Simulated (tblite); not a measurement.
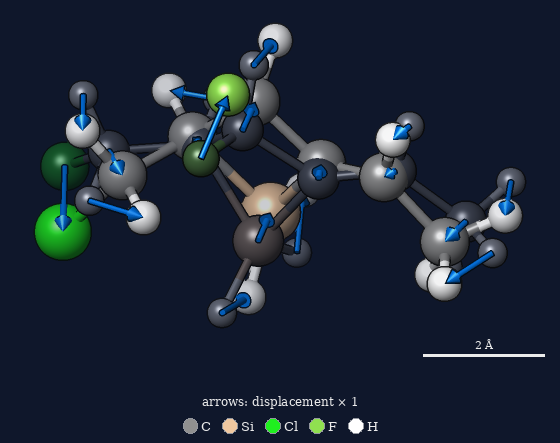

This is a relaxation of C₆H₁₀ClFSi. The starting structure is drawn faded, the final one solid; blue arrows show the displacements, at their true length. The two geometries are superimposed by the best rigid fit.

A ball-and-stick model, seen from a free direction.

These are results of GFN2-xTB geometry optimisation, gas phase in tblite, not measurements. 

Describe the change and its energy.

The energy falls by 9.43 kcal/mol in 134 geometry steps. The Cl atom moves most after the best rigid fit: 1.44 Å. Largest moves by element: Cl 1.44 Å, H 1.28 Å, F 1.19 Å, Si 0.80 Å, C 0.75 Å. Among the contacts that change: C–Si 1.878 → 1.930 Å, C–C 1.555 → 1.511 Å, C–C 1.588 → 1.545 Å, C–Si 1.851 → 1.890 Å. Among the angles between lasting bonds that change: C–C–C 91.9° → 99.0°, Si–C–H 111.5° → 117.9°, C–Si–H 112.6° → 117.6°. Among other motions, torsion angles change about C–C by about 40°, C–C by about 40°, C–Si by about 40°.

Cost: the GFN2-xTB geometry optimisation behind this (19 atoms in its input) took 1.3 s on one thread of Arm Neoverse V1, with a peak memory of 0.18 GiB. The host was shared with other jobs, which can slow a run.
